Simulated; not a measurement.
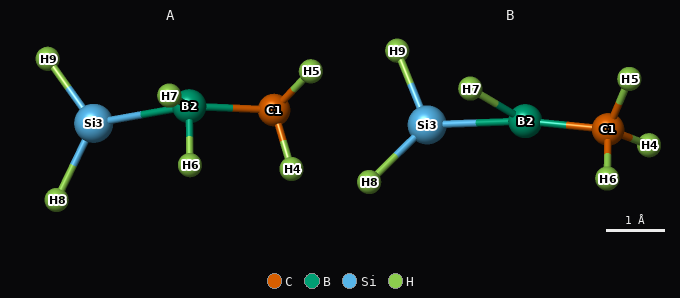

Two geometries of CH₆BSi (charge +1), drawn at one scale. One is the start of a relaxation, the other its converged end. The picture is a ball-and-stick view, seen at a tilt.

The calculation used RKS PBE-D4/def2-SVP. Settings: force threshold 0.03 eV/Å; at most 250 steps.

Which of the two is the end point?

Structure B is the relaxed one. H6 moves most after the best rigid fit: 1.39 Å. Largest moves by element: H 1.39 Å, C 0.64 Å, B 0.44 Å, Si 0.17 Å. Some distances before and after: B2–H6 1.150 → 2.099 Å, C1–H6 1.990 → 1.124 Å, Si3–H7 2.630 → 1.896 Å, B2–H7 1.204 → 1.338 Å. New bonds form: C1–H6 (1.99 → 1.12 Å). Bonds break: B2–H6 (1.15 → 2.10 Å). Among the angles between lasting bonds that change: C1–B2–Si3 128.9° → 168.0°, Si3–B2–H7 107.6° → 69.0°, B2–C1–H4 102.5° → 114.1°. The energy falls by 102.8 kcal/mol in 22 geometry steps. The largest force component goes from 3 to 0.027 eV/Å. The run took 24 s on 2 threads of Arm Neoverse V2, on a shared host.
